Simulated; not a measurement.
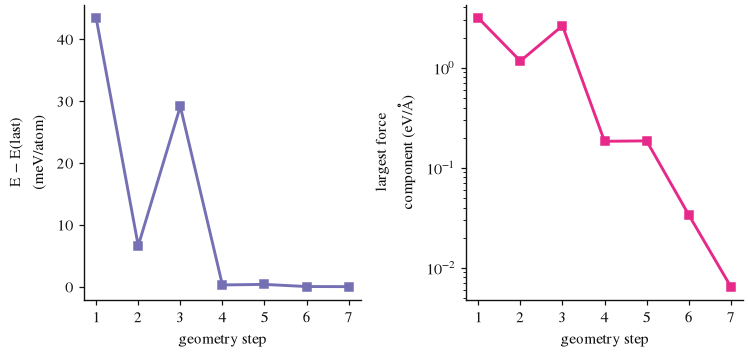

The picture comes from a calculation with the program.

History of a geometry optimisation. Only the atoms move.

```
crystal:
  lattice:
    - [15.0, 0.0, 0.0]
    - [0.0, 15.5, 0.0]
    - [0.0, 0.0, 16.0]
  atoms:
    - { symbol: C, position: [0.5014835211, 0.4989027168, 0.4794453458], spin: 1.0 }
    - { symbol: F, position: [0.5812065148, 0.5008087349, 0.5056590615] }
    - { symbol: F, position: [0.4599844368, 0.5685389688, 0.5089347837] }
    - { symbol: F, position: [0.4573255273, 0.4317495794, 0.505960809] }
  symmetry: { detect: false }
basis:
  ecutwfc: 420
kpoints:
  mp_grid: { grid: [1, 1, 1] }
hamiltonian:
  xc: pbe
scf:
  occupations: { method: gaussian, width: 0.005 }
output:
  forces: true
  eigenvalues: true
  populations: true
magnetization:
  spin_polarized: true
relax:
  adjacent_minimum: "off"
  f_tol: 0.01
  max_steps: 80
```

**How did the optimisation end?**

The optimisation met its thresholds at geometry 7, counting the start as the first. The energy fell by about 43 meV/atom from the first step to the last. Steps 3 and 5 went uphill and were rejected by the line search. The largest force component goes from about 3.1 eV/Å at the start to 6 × 10⁻³ eV/Å at the end.

**By which step was nine tenths of the energy gained?**

By step 4 of 7.

Cost: the PBE relaxation behind this (4 atoms in its input) took 2 min (wall time) on one thread (processor not recorded). The program was a development build.
